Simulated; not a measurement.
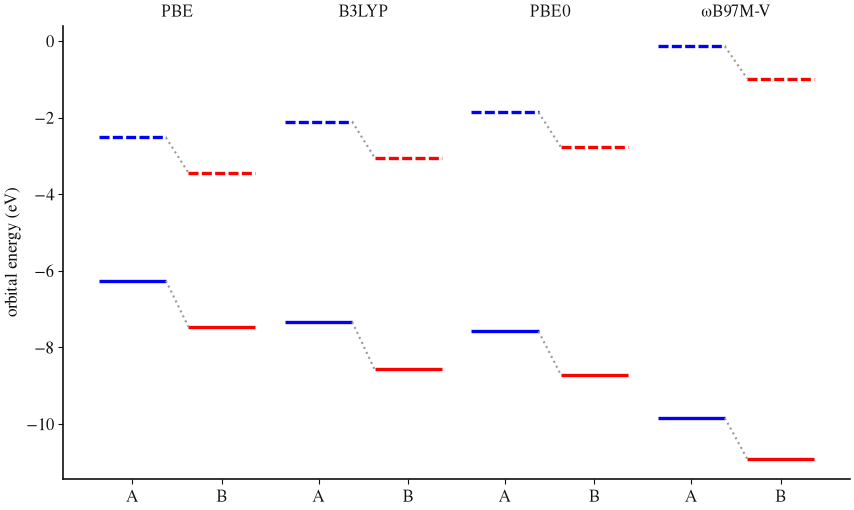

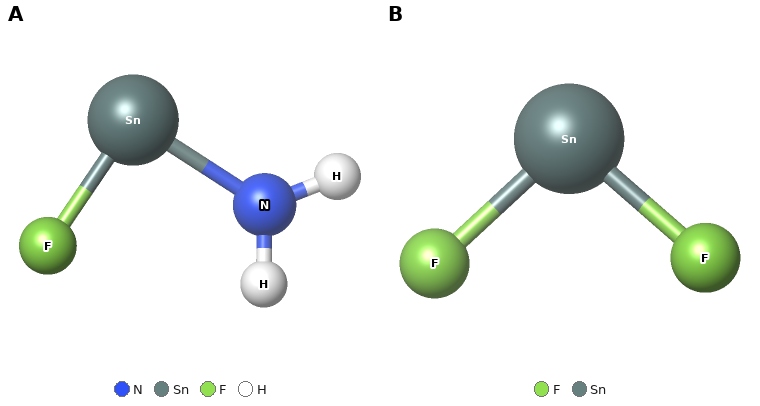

One change: A, SnNH₂F (SMILES [NH2][Sn][F]), becomes B, SnF₂ (SMILES [F][Sn][F]). NH₂ on Sn is replaced by F. HOMO (solid) and LUMO (dashed) computed in def2-TZVPP at PBE0-D4/def2-TZVP geometries, both minima by their frequencies, gas phase.

### What does the change do to HOMO and LUMO?

PBE: the HOMO falls by 1.20 eV, the LUMO falls by 0.92 eV, and the separation goes from 3.74 to 4.02 eV. B3LYP: the HOMO falls by 1.24 eV, the LUMO falls by 0.94 eV, and the separation goes from 5.23 to 5.53 eV. PBE0: the HOMO falls by 1.13 eV, the LUMO falls by 0.90 eV, and the separation goes from 5.72 to 5.95 eV. ωB97M-V: the HOMO falls by 1.07 eV, the LUMO falls by 0.84 eV, and the separation goes from 9.71 to 9.93 eV.

### Do the functionals agree on the effect?

They agree on the direction for both levels; the HOMO shift lies between −1.24 and −1.07 eV and the LUMO shift between −0.94 and −0.84 eV, while the separations themselves differ by up to 6.0 eV between functionals.

Caveats: core potentials past krypton; spin-orbit coupling is left out, and with Sn it can shift these values.
